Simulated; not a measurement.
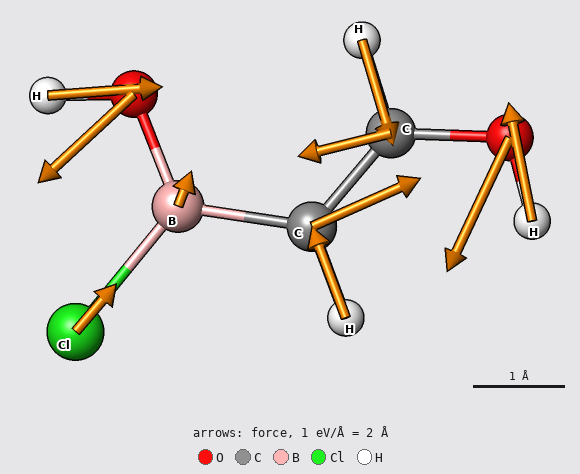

Starting geometry of C$_{2}$H$_{4}$BClO$_{2}$ with the computed forces as orange arrows. Style: ball-and-stick. Shown at a tilt.

The start comes from PBE-D4/def2-SVP.

Computed with RKS PBE0-D4/def2-TZVP. Settings: force threshold 0.005 eV/Å; at most 150 steps.

> Is this structure relaxed? If not, where do the atoms go?

It isn't relaxed: the largest force vector, on an O atom, is 0.83 eV/Å. The final displacements follow the starting forces only in part (cosine between the two patterns 0.62). The energy falls by 1.00 kcal/mol in 5 accepted moves (6 points after the start). Largest force component: 0.71 eV/Å at the start, 0.0023 eV/Å at the end. The line search rejected the trial step at point 3 of the run, counted from 0. The Cl atom moves most after the best rigid fit: 0.032 Å. Largest moves by element: Cl 0.032 Å, H 0.030 Å, O 0.028 Å, C 0.019 Å, B 0.014 Å. Some distances before and after: C–C 1.360 → 1.340 Å, C–H 1.104 → 1.085 Å, H–O 0.979 → 0.964 Å, B–Cl 1.800 → 1.785 Å. Cost: 28 s on 4 threads of Arm Neoverse V2, with other jobs on the host.
